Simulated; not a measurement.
## Molecular dynamics of SnH$_{6}$SO$_{2}$ (part 1 of 5)

- system: SnH$_{6}$SO$_{2}$
- method: RKS PBE0/def2-SVP

It belongs to a series of runs on one base structure; here: dynamics from the highest image of the converged band.

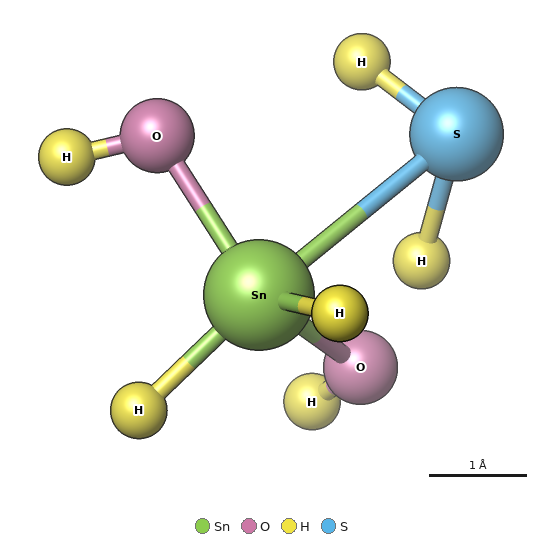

**Figure 1.** The input geometry (ball-and-stick view, seen at a tilt). Sticks mark near contacts.

**The input**
```yaml
crystal:
  periodic: [false, false, false]
  atoms:
    - { symbol: Sn, position_ang: [0.034303, -0.288135, 0.037046] }
    - { symbol: O, position_ang: [0.192647, -0.218176, 2.151413] }
    - { symbol: H, position_ang: [-0.595421, -0.007684, 2.671202] }
    - { symbol: H, position_ang: [1.468647, 0.165995, -0.766198] }
    - { symbol: H, position_ang: [-1.12285, 1.008192, 0.00813] }
    - { symbol: O, position_ang: [-1.093834, -1.780828, -0.659616] }
    - { symbol: H, position_ang: [-1.944892, -1.432065, -0.953738] }
    - { symbol: S, position_ang: [1.388029, -2.46474, 1.176577] }
    - { symbol: H, position_ang: [0.254425, -3.166704, 0.955695] }
    - { symbol: H, position_ang: [0.711246, -1.385255, 2.113987] }
basis:
  gaussian: { orbitals: def2-SVP }
hamiltonian:
  xc: pbe0
md:
  timestep: 0.5
  n_steps: 200
  ensemble: nve
  temperature: 100.0
  initial_velocities: maxwell_boltzmann
  seed: 5080
```

Machine: 2 threads of Arm Neoverse V1, 24 GiB of memory available, shared host.

Run as:
```bash
dft run input.yaml --threads 2 --pin off --max-ram 3072MiB --backend cpu --events-out ev --progress --plain --runs-dir out
```

**What the program printed**
```
Engine: dft, aarch64-unknown-linux-gnu
Functional definition: PBE0
  parameter a = 0.25
  parameter kappa = 0.804
  parameter beta = 0.06672455060314922
  exchange = (1 - a)*pbe_x(kappa = kappa, mu = beta*pi^2/3) + a*exact_x
  correlation = pbe_c(beta = beta)
1152 factors; integrals over basis functions are off by at most 3.5e-4 eV
mean field evaluation 1: about -20835.8346 eV, gradient 6.5e1 eV
mean field evaluation 2: about -20812.8384 eV, gradient 1.2e2 eV
mean field evaluation 4: about -20843.4210 eV, gradient 7.8e0 eV
mean field evaluation 8: about -20843.5361 eV, gradient 9.3e-2 eV
mean field -20843.53608195 eV, -765.9858227554 hartree, gradient 5.6e-5 eV, S^2 0.000000; 0 other end points of the search recorded, 0 dependent functions left out
the calculation of the forces begins
reference -20843.53611113 eV, -765.9858238278 hartree; 30, 30 occupied and 72, 72 virtual orbitals, 1152 factors
md step     0: t =     0.00 fs  T =   100.0 K  F+E_penalty+E_count = -20843.53608195 eV  E_kin = 0.103408 eV  conserved = -20843.43267395 eV  (25 SCF iters)
these checks for a lower state are left out or cut short: starts, cluster_reference, orbital_swaps, neighbouring_geometries, increment
1152 factors; integrals over basis functions are off by at most 3.5e-4 eV
mean field evaluation 16: about -20843.5327 eV, gradient 8.6e-1 eV
mean field -20843.53540355 eV, -765.9857978249 hartree, gradient 7.7e-5 eV, S^2 0.000000; 0 other end points of the search recorded, 0 dependent functions left out
the calculation of the forces begins
reference -20843.53543276 eV, -765.9857988980 hartree; 30, 30 occupied and 72, 72 virtual orbitals, 1152 factors
md step     1: t =     0.50 fs  T =    99.4 K  F+E_penalty+E_count = -20843.53540355 eV  E_kin = 0.102738 eV  conserved = -20843.43266549 eV  (26 SCF iters)
[... from here on the SCF iterations and repeated set-up lines of each step are left out, up to the last step ...]
md step     2: t =     1.00 fs  T =    97.5 K  F+E_penalty+E_count = -20843.53351202 eV  E_kin = 0.100871 eV  conserved = -20843.43264104 eV  (26 SCF iters)
md step     3: t =     1.50 fs  T =    95.0 K  F+E_penalty+E_count = -20843.53079848 eV  E_kin = 0.098189 eV  conserved = -20843.43260976 eV  (26 SCF iters)
md step     4: t =     2.00 fs  T =    92.0 K  F+E_penalty+E_count = -20843.52776372 eV  E_kin = 0.095182 eV  conserved = -20843.43258192 eV  (26 SCF iters)
md step     5: t =     2.50 fs  T =    89.3 K  F+E_penalty+E_count = -20843.52485747 eV  E_kin = 0.092292 eV  conserved = -20843.43256516 eV  (26 SCF iters)
md step     6: t =     3.00 fs  T =    86.8 K  F+E_penalty+E_count = -20843.52236180 eV  E_kin = 0.089801 eV  conserved = -20843.43256115 eV  (26 SCF iters)
md step     7: t =     3.50 fs  T =    84.9 K  F+E_penalty+E_count = -20843.52036091 eV  E_kin = 0.087794 eV  conserved = -20843.43256668 eV  (26 SCF iters)
md step     8: t =     4.00 fs  T =    83.4 K  F+E_penalty+E_count = -20843.51879471 eV  E_kin = 0.086220 eV  conserved = -20843.43257446 eV  (25 SCF iters)
md step     9: t =     4.50 fs  T =    82.2 K  F+E_penalty+E_count = -20843.51756690 eV  E_kin = 0.084989 eV  conserved = -20843.43257799 eV  (25 SCF iters)
md step    10: t =     5.00 fs  T =    81.3 K  F+E_penalty+E_count = -20843.51664547 eV  E_kin = 0.084070 eV  conserved = -20843.43257531 eV  (26 SCF iters)
md step    11: t =     5.50 fs  T =    80.8 K  F+E_penalty+E_count = -20843.51609844 eV  E_kin = 0.083529 eV  conserved = -20843.43256954 eV  (26 SCF iters)
md step    12: t =     6.00 fs  T =    80.7 K  F+E_penalty+E_count = -20843.51604274 eV  E_kin = 0.083475 eV  conserved = -20843.43256817 eV  (26 SCF iters)
md step    13: t =     6.50 fs  T =    81.2 K  F+E_penalty+E_count = -20843.51652940 eV  E_kin = 0.083951 eV  conserved = -20843.43257814 eV  (26 SCF iters)
md step    14: t =     7.00 fs  T =    82.0 K  F+E_penalty+E_count = -20843.51743710 eV  E_kin = 0.084836 eV  conserved = -20843.43260111 eV  (25 SCF iters)
md step    15: t =     7.50 fs  T =    83.0 K  F+E_penalty+E_count = -20843.51844851 eV  E_kin = 0.085818 eV  conserved = -20843.43263091 eV  (26 SCF iters)
md step    16: t =     8.00 fs  T =    83.6 K  F+E_penalty+E_count = -20843.51914335 eV  E_kin = 0.086487 eV  conserved = -20843.43265621 eV  (26 SCF iters)
md step    17: t =     8.50 fs  T =    83.7 K  F+E_penalty+E_count = -20843.51917122 eV  E_kin = 0.086505 eV  conserved = -20843.43266580 eV  (26 SCF iters)
md step    18: t =     9.00 fs  T =    82.9 K  F+E_penalty+E_count = -20843.51842201 eV  E_kin = 0.085768 eV  conserved = -20843.43265429 eV  (25 SCF iters)
md step    19: t =     9.50 fs  T =    81.7 K  F+E_penalty+E_count = -20843.51710914 eV  E_kin = 0.084485 eV  conserved = -20843.43262430 eV  (27 SCF iters)
md step    20: t =    10.00 fs  T =    80.4 K  F+E_penalty+E_count = -20843.51572761 eV  E_kin = 0.083142 eV  conserved = -20843.43258543 eV  (26 SCF iters)
md step    21: t =    10.50 fs  T =    79.6 K  F+E_penalty+E_count = -20843.51490526 eV  E_kin = 0.082355 eV  conserved = -20843.43254986 eV  (25 SCF iters)
md step    22: t =    11.00 fs  T =    80.0 K  F+E_penalty+E_count = -20843.51521092 eV  E_kin = 0.082683 eV  conserved = -20843.43252810 eV  (26 SCF iters)
md step    23: t =    11.50 fs  T =    81.7 K  F+E_penalty+E_count = -20843.51699250 eV  E_kin = 0.084467 eV  conserved = -20843.43252506 eV  (26 SCF iters)
md step    24: t =    12.00 fs  T =    84.9 K  F+E_penalty+E_count = -20843.52030222 eV  E_kin = 0.087764 eV  conserved = -20843.43253856 eV  (25 SCF iters)
md step    25: t =    12.50 fs  T =    89.3 K  F+E_penalty+E_count = -20843.52492975 eV  E_kin = 0.092368 eV  conserved = -20843.43256131 eV  (25 SCF iters)
md step    26: t =    13.00 fs  T =    94.7 K  F+E_penalty+E_count = -20843.53051774 eV  E_kin = 0.097934 eV  conserved = -20843.43258420 eV  (26 SCF iters)
md step    27: t =    13.50 fs  T =   100.7 K  F+E_penalty+E_count = -20843.53670386 eV  E_kin = 0.104103 eV  conserved = -20843.43260060 eV  (26 SCF iters)
md step    28: t =    14.00 fs  T =   107.0 K  F+E_penalty+E_count = -20843.54322234 eV  E_kin = 0.110613 eV  conserved = -20843.43260958 eV  (26 SCF iters)
md step    29: t =    14.50 fs  T =   113.4 K  F+E_penalty+E_count = -20843.54992099 eV  E_kin = 0.117306 eV  conserved = -20843.43261500 eV  (26 SCF iters)
md step    30: t =    15.00 fs  T =   120.0 K  F+E_penalty+E_count = -20843.55670143 eV  E_kin = 0.124079 eV  conserved = -20843.43262261 eV  (26 SCF iters)
md step    31: t =    15.50 fs  T =   126.5 K  F+E_penalty+E_count = -20843.56343506 eV  E_kin = 0.130800 eV  conserved = -20843.43263494 eV  (25 SCF iters)
md step    32: t =    16.00 fs  T =   132.8 K  F+E_penalty+E_count = -20843.56992626 eV  E_kin = 0.137278 eV  conserved = -20843.43264863 eV  (25 SCF iters)
md step    33: t =    16.50 fs  T =   138.6 K  F+E_penalty+E_count = -20843.57596156 eV  E_kin = 0.143305 eV  conserved = -20843.43265652 eV  (26 SCF iters)
md step    34: t =    17.00 fs  T =   143.9 K  F+E_penalty+E_count = -20843.58142086 eV  E_kin = 0.148769 eV  conserved = -20843.43265157 eV  (25 SCF iters)
md step    35: t =    17.50 fs  T =   148.7 K  F+E_penalty+E_count = -20843.58638515 eV  E_kin = 0.153754 eV  conserved = -20843.43263162 eV  (25 SCF iters)
md step    36: t =    18.00 fs  T =   153.3 K  F+E_penalty+E_count = -20843.59116910 eV  E_kin = 0.158568 eV  conserved = -20843.43260137 eV  (26 SCF iters)
md step    37: t =    18.50 fs  T =   158.3 K  F+E_penalty+E_count = -20843.59624796 eV  E_kin = 0.163677 eV  conserved = -20843.43257084 eV  (26 SCF iters)
md step    38: t =    19.00 fs  T =   164.0 K  F+E_penalty+E_count = -20843.60210188 eV  E_kin = 0.169550 eV  conserved = -20843.43255140 eV  (25 SCF iters)
md step    39: t =    19.50 fs  T =   170.7 K  F+E_penalty+E_count = -20843.60903944 eV  E_kin = 0.176488 eV  conserved = -20843.43255135 eV  (26 SCF iters)
md step    40: t =    20.00 fs  T =   178.4 K  F+E_penalty+E_count = -20843.61707074 eV  E_kin = 0.184499 eV  conserved = -20843.43257178 eV  (26 SCF iters)
md step    41: t =    20.50 fs  T =   186.9 K  F+E_penalty+E_count = -20843.62588492 eV  E_kin = 0.193278 eV  conserved = -20843.43260709 eV  (26 SCF iters)
md step    42: t =    21.00 fs  T =   195.6 K  F+E_penalty+E_count = -20843.63494249 eV  E_kin = 0.202297 eV  conserved = -20843.43264561 eV  (25 SCF iters)
md step    43: t =    21.50 fs  T =   204.0 K  F+E_penalty+E_count = -20843.64365814 eV  E_kin = 0.210984 eV  conserved = -20843.43267405 eV  (26 SCF iters)
md step    44: t =    22.00 fs  T =   211.7 K  F+E_penalty+E_count = -20843.65160744 eV  E_kin = 0.218925 eV  conserved = -20843.43268281 eV  (25 SCF iters)
md step    45: t =    22.50 fs  T =   218.6 K  F+E_penalty+E_count = -20843.65867571 eV  E_kin = 0.226006 eV  conserved = -20843.43266957 eV  (26 SCF iters)
md step    46: t =    23.00 fs  T =   224.8 K  F+E_penalty+E_count = -20843.66508596 eV  E_kin = 0.232445 eV  conserved = -20843.43264144 eV  (26 SCF iters)
md step    47: t =    23.50 fs  T =   230.8 K  F+E_penalty+E_count = -20843.67128620 eV  E_kin = 0.238674 eV  conserved = -20843.43261230 eV  (26 SCF iters)
md step    48: t =    24.00 fs  T =   237.1 K  F+E_penalty+E_count = -20843.67774107 eV  E_kin = 0.245145 eV  conserved = -20843.43259580 eV  (26 SCF iters)
md step    49: t =    24.50 fs  T =   243.8 K  F+E_penalty+E_count = -20843.68472077 eV  E_kin = 0.252121 eV  conserved = -20843.43259980 eV  (26 SCF iters)
md step    50: t =    25.00 fs  T =   251.0 K  F+E_penalty+E_count = -20843.69217659 eV  E_kin = 0.259552 eV  conserved = -20843.43262424 eV  (26 SCF iters)
md step    51: t =    25.50 fs  T =   258.3 K  F+E_penalty+E_count = -20843.69974629 eV  E_kin = 0.267085 eV  conserved = -20843.43266111 eV  (26 SCF iters)
md step    52: t =    26.00 fs  T =   265.1 K  F+E_penalty+E_count = -20843.70687692 eV  E_kin = 0.274178 eV  conserved = -20843.43269896 eV  (26 SCF iters)
md step    53: t =    26.50 fs  T =   271.0 K  F+E_penalty+E_count = -20843.71300127 eV  E_kin = 0.280274 eV  conserved = -20843.43272712 eV  (26 SCF iters)
md step    54: t =    27.00 fs  T =   275.6 K  F+E_penalty+E_count = -20843.71769858 eV  E_kin = 0.284959 eV  conserved = -20843.43273983 eV  (26 SCF iters)
md step    55: t =    27.50 fs  T =   278.6 K  F+E_penalty+E_count = -20843.72078617 eV  E_kin = 0.288050 eV  conserved = -20843.43273585 eV  (26 SCF iters)
md step    56: t =    28.00 fs  T =   280.1 K  F+E_penalty+E_count = -20843.72233256 eV  E_kin = 0.289614 eV  conserved = -20843.43271845 eV  (25 SCF iters)
md step    57: t =    28.50 fs  T =   280.4 K  F+E_penalty+E_count = -20843.72260771 eV  E_kin = 0.289915 eV  conserved = -20843.43269240 eV  (26 SCF iters)
md step    58: t =    29.00 fs  T =   279.8 K  F+E_penalty+E_count = -20843.72201022 eV  E_kin = 0.289348 eV  conserved = -20843.43266188 eV  (26 SCF iters)
md step    59: t =    29.50 fs  T =   278.9 K  F+E_penalty+E_count = -20843.72100570 eV  E_kin = 0.288376 eV  conserved = -20843.43262921 eV  (26 SCF iters)
md step    60: t =    30.00 fs  T =   278.0 K  F+E_penalty+E_count = -20843.72009133 eV  E_kin = 0.287495 eV  conserved = -20843.43259591 eV  (26 SCF iters)
md step    61: t =    30.50 fs  T =   277.7 K  F+E_penalty+E_count = -20843.71977180 eV  E_kin = 0.287207 eV  conserved = -20843.43256437 eV  (26 SCF iters)
md step    62: t =    31.00 fs  T =   278.5 K  F+E_penalty+E_count = -20843.72051712 eV  E_kin = 0.287976 eV  conserved = -20843.43254087 eV  (26 SCF iters)
md step    63: t =    31.50 fs  T =   280.6 K  F+E_penalty+E_count = -20843.72267136 eV  E_kin = 0.290138 eV  conserved = -20843.43253345 eV  (25 SCF iters)
md step    64: t =    32.00 fs  T =   284.1 K  F+E_penalty+E_count = -20843.72632593 eV  E_kin = 0.293776 eV  conserved = -20843.43254991 eV  (26 SCF iters)
md step    65: t =    32.50 fs  T =   288.8 K  F+E_penalty+E_count = -20843.73120372 eV  E_kin = 0.298611 eV  conserved = -20843.43259242 eV  (26 SCF iters)
md step    66: t =    33.00 fs  T =   294.0 K  F+E_penalty+E_count = -20843.73663096 eV  E_kin = 0.303977 eV  conserved = -20843.43265402 eV  (26 SCF iters)
md step    67: t =    33.50 fs  T =   298.7 K  F+E_penalty+E_count = -20843.74164874 eV  E_kin = 0.308929 eV  conserved = -20843.43271940 eV  (26 SCF iters)
md step    68: t =    34.00 fs  T =   302.2 K  F+E_penalty+E_count = -20843.74525478 eV  E_kin = 0.312485 eV  conserved = -20843.43276933 eV  (25 SCF iters)
md step    69: t =    34.50 fs  T =   303.6 K  F+E_penalty+E_count = -20843.74670145 eV  E_kin = 0.313914 eV  conserved = -20843.43278770 eV  (26 SCF iters)
md step    70: t =    35.00 fs  T =   302.7 K  F+E_penalty+E_count = -20843.74574320 eV  E_kin = 0.312976 eV  conserved = -20843.43276735 eV  (26 SCF iters)
md step    71: t =    35.50 fs  T =   299.8 K  F+E_penalty+E_count = -20843.74274302 eV  E_kin = 0.310030 eV  conserved = -20843.43271252 eV  (26 SCF iters)
md step    72: t =    36.00 fs  T =   295.9 K  F+E_penalty+E_count = -20843.73859833 eV  E_kin = 0.305960 eV  conserved = -20843.43263805 eV  (25 SCF iters)
md step    73: t =    36.50 fs  T =   292.0 K  F+E_penalty+E_count = -20843.73450423 eV  E_kin = 0.301940 eV  conserved = -20843.43256434 eV  (25 SCF iters)
md step    74: t =    37.00 fs  T =   289.3 K  F+E_penalty+E_count = -20843.73162690 eV  E_kin = 0.299115 eV  conserved = -20843.43251185 eV  (26 SCF iters)
md step    75: t =    37.50 fs  T =   288.5 K  F+E_penalty+E_count = -20843.73078620 eV  E_kin = 0.298293 eV  conserved = -20843.43249366 eV  (26 SCF iters)
md step    76: t =    38.00 fs  T =   289.9 K  F+E_penalty+E_count = -20843.73225451 eV  E_kin = 0.299743 eV  conserved = -20843.43251116 eV  (25 SCF iters)
md step    77: t =    38.50 fs  T =   293.2 K  F+E_penalty+E_count = -20843.73573867 eV  E_kin = 0.303185 eV  conserved = -20843.43255400 eV  (25 SCF iters)
md step    78: t =    39.00 fs  T =   297.8 K  F+E_penalty+E_count = -20843.74054220 eV  E_kin = 0.307937 eV  conserved = -20843.43260527 eV  (25 SCF iters)
md step    79: t =    39.50 fs  T =   302.9 K  F+E_penalty+E_count = -20843.74582810 eV  E_kin = 0.313179 eV  conserved = -20843.43264924 eV  (26 SCF iters)
md step    80: t =    40.00 fs  T =   307.7 K  F+E_penalty+E_count = -20843.75086409 eV  E_kin = 0.318186 eV  conserved = -20843.43267760 eV  (25 SCF iters)
md step    81: t =    40.50 fs  T =   311.8 K  F+E_penalty+E_count = -20843.75515730 eV  E_kin = 0.322466 eV  conserved = -20843.43269089 eV  (25 SCF iters)
md step    82: t =    41.00 fs  T =   315.0 K  F+E_penalty+E_count = -20843.75845862 eV  E_kin = 0.325765 eV  conserved = -20843.43269393 eV  (25 SCF iters)
md step    83: t =    41.50 fs  T =   317.2 K  F+E_penalty+E_count = -20843.76069475 eV  E_kin = 0.328004 eV  conserved = -20843.43269104 eV  (26 SCF iters)
md step    84: t =    42.00 fs  T =   318.4 K  F+E_penalty+E_count = -20843.76190575 eV  E_kin = 0.329223 eV  conserved = -20843.43268288 eV  (26 SCF iters)
md step    85: t =    42.50 fs  T =   318.7 K  F+E_penalty+E_count = -20843.76223327 eV  E_kin = 0.329566 eV  conserved = -20843.43266755 eV  (26 SCF iters)
md step    86: t =    43.00 fs  T =   318.4 K  F+E_penalty+E_count = -20843.76194333 eV  E_kin = 0.329299 eV  conserved = -20843.43264443 eV  (26 SCF iters)
md step    87: t =    43.50 fs  T =   318.0 K  F+E_penalty+E_count = -20843.76142940 eV  E_kin = 0.328813 eV  conserved = -20843.43261657 eV  (26 SCF iters)
md step    88: t =    44.00 fs  T =   317.7 K  F+E_penalty+E_count = -20843.76115382 eV  E_kin = 0.328562 eV  conserved = -20843.43259186 eV  (25 SCF iters)
md step    89: t =    44.50 fs  T =   318.1 K  F+E_penalty+E_count = -20843.76152257 eV  E_kin = 0.328943 eV  conserved = -20843.43257943 eV  (25 SCF iters)
md step    90: t =    45.00 fs  T =   319.3 K  F+E_penalty+E_count = -20843.76273930 eV  E_kin = 0.330153 eV  conserved = -20843.43258609 eV  (26 SCF iters)
md step    91: t =    45.50 fs  T =   321.1 K  F+E_penalty+E_count = -20843.76470044 eV  E_kin = 0.332088 eV  conserved = -20843.43261235 eV  (26 SCF iters)
md step    92: t =    46.00 fs  T =   323.3 K  F+E_penalty+E_count = -20843.76698922 eV  E_kin = 0.334338 eV  conserved = -20843.43265105 eV  (26 SCF iters)
md step    93: t =    46.50 fs  T =   325.2 K  F+E_penalty+E_count = -20843.76899144 eV  E_kin = 0.336303 eV  conserved = -20843.43268879 eV  (26 SCF iters)
md step    94: t =    47.00 fs  T =   326.3 K  F+E_penalty+E_count = -20843.77010964 eV  E_kin = 0.337400 eV  conserved = -20843.43270990 eV  (24 SCF iters)
md step    95: t =    47.50 fs  T =   326.2 K  F+E_penalty+E_count = -20843.77000761 eV  E_kin = 0.337304 eV  conserved = -20843.43270321 eV  (25 SCF iters)
md step    96: t =    48.00 fs  T =   325.0 K  F+E_penalty+E_count = -20843.76878513 eV  E_kin = 0.336117 eV  conserved = -20843.43266764 eV  (24 SCF iters)
md step    97: t =    48.50 fs  T =   323.4 K  F+E_penalty+E_count = -20843.76699276 eV  E_kin = 0.334378 eV  conserved = -20843.43261434 eV  (26 SCF iters)
md step    98: t =    49.00 fs  T =   321.9 K  F+E_penalty+E_count = -20843.76545281 eV  E_kin = 0.332889 eV  conserved = -20843.43256427 eV  (25 SCF iters)
md step    99: t =    49.50 fs  T =   321.4 K  F+E_penalty+E_count = -20843.76493674 eV  E_kin = 0.332398 eV  conserved = -20843.43253900 eV  (26 SCF iters)
md step   100: t =    50.00 fs  T =   322.3 K  F+E_penalty+E_count = -20843.76583410 eV  E_kin = 0.333283 eV  conserved = -20843.43255095 eV  (26 SCF iters)
md step   101: t =    50.50 fs  T =   324.3 K  F+E_penalty+E_count = -20843.76796347 eV  E_kin = 0.335366 eV  conserved = -20843.43259719 eV  (26 SCF iters)
md step   102: t =    51.00 fs  T =   326.8 K  F+E_penalty+E_count = -20843.77061641 eV  E_kin = 0.337955 eV  conserved = -20843.43266117 eV  (26 SCF iters)
md step   103: t =    51.50 fs  T =   328.9 K  F+E_penalty+E_count = -20843.77281101 eV  E_kin = 0.340091 eV  conserved = -20843.43272021 eV  (25 SCF iters)
md step   104: t =    52.00 fs  T =   329.6 K  F+E_penalty+E_count = -20843.77363727 eV  E_kin = 0.340882 eV  conserved = -20843.43275570 eV  (25 SCF iters)
md step   105: t =    52.50 fs  T =   328.6 K  F+E_penalty+E_count = -20843.77254510 eV  E_kin = 0.339786 eV  conserved = -20843.43275904 eV  (25 SCF iters)
md step   106: t =    53.00 fs  T =   325.6 K  F+E_penalty+E_count = -20843.76947658 eV  E_kin = 0.336743 eV  conserved = -20843.43273359 eV  (25 SCF iters)
md step   107: t =    53.50 fs  T =   321.2 K  F+E_penalty+E_count = -20843.76482093 eV  E_kin = 0.332131 eV  conserved = -20843.43269009 eV  (25 SCF iters)
md step   108: t =    54.00 fs  T =   315.8 K  F+E_penalty+E_count = -20843.75925021 eV  E_kin = 0.326609 eV  conserved = -20843.43264131 eV  (26 SCF iters)
md step   109: t =    54.50 fs  T =   310.3 K  F+E_penalty+E_count = -20843.75352096 eV  E_kin = 0.320924 eV  conserved = -20843.43259737 eV  (26 SCF iters)
md step   110: t =    55.00 fs  T =   305.3 K  F+E_penalty+E_count = -20843.74831686 eV  E_kin = 0.315754 eV  conserved = -20843.43256332 eV  (26 SCF iters)
md step   111: t =    55.50 fs  T =   301.4 K  F+E_penalty+E_count = -20843.74416838 eV  E_kin = 0.311629 eV  conserved = -20843.43253985 eV  (25 SCF iters)
md step   112: t =    56.00 fs  T =   298.7 K  F+E_penalty+E_count = -20843.74143769 eV  E_kin = 0.308911 eV  conserved = -20843.43252638 eV  (25 SCF iters)
```

Cost: the PBE0/def2-SVP dynamics run behind this (10 atoms in its input) took 10 min (wall time) on 2 threads of Arm Neoverse V1. The machine was shared, and the program was a development build.
